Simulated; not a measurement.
# Counting the atoms in a cell of BaSrTi₂O₆

BaSrTi₂O₆, orthorhombic, space group Pmm2 (No. 25); a = 3.887 Å, b = 5.520 Å and c = 5.525 Å. Cell and atoms were relaxed with LDA.

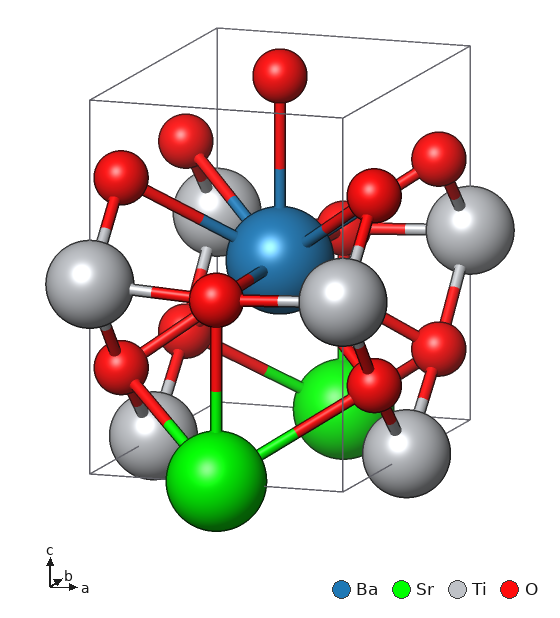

The picture shows more atoms than one cell owns: a corner is shared by eight cells, an edge by four and a face by two. That gives:

| element | place | drawn | share of each | atoms |
| --- | --- | --- | --- | --- |
| Ba | inside | 1 | 1 | 1 |
| Sr | on a face | 2 | 1/2 | 1 |
| Ti | on an edge | 4 | 1/4 | 1 |
| Ti | on a face | 2 | 1/2 | 1 |
| O | on a face | 10 | 1/2 | 5 |
| O | inside | 1 | 1 | 1 |

So the cell holds 1 Ba, 1 Sr, 2 Ti and 6 O, which is one formula unit of BaSrTi₂O₆.

Its volume is 118.55 Å³ and the atoms in it weigh 416.68 u, so the density is 416.68 × 1.6605 / 118.55 = 5.84 g/cm³.

The structure was constructed for the calculation and doesn't come from an experiment.

Measured cost: 2.5 min on 8 threads of Arm Neoverse V1, shared host (cell relaxation, LDA, BaSrTi2O6, 20 atoms, k-mesh 4×4×4, cutoff 420 eV).
